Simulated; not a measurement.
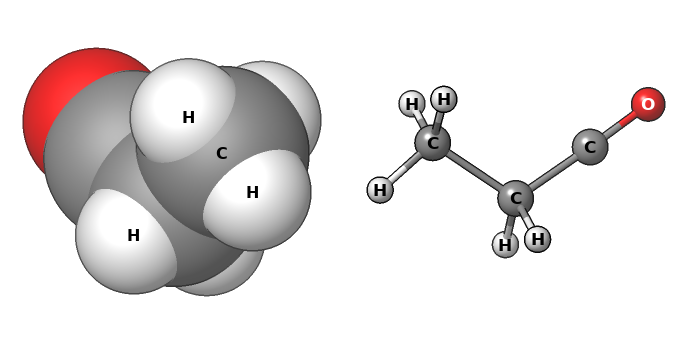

Figure made from data computed with an electronic-structure code.

The same structure drawn twice, from different directions.

Charge +1, singlet.

Description:

The species is C₃H₅O⁺. This geometry has Cs symmetry. Coordination: 2 C tetrahedral; 1 C linear.

Cost: the run behind this (9 atoms in its input) took 15 s of wall time on 2 threads of Arm Neoverse V1. The host was shared with other jobs. The program was a development build.
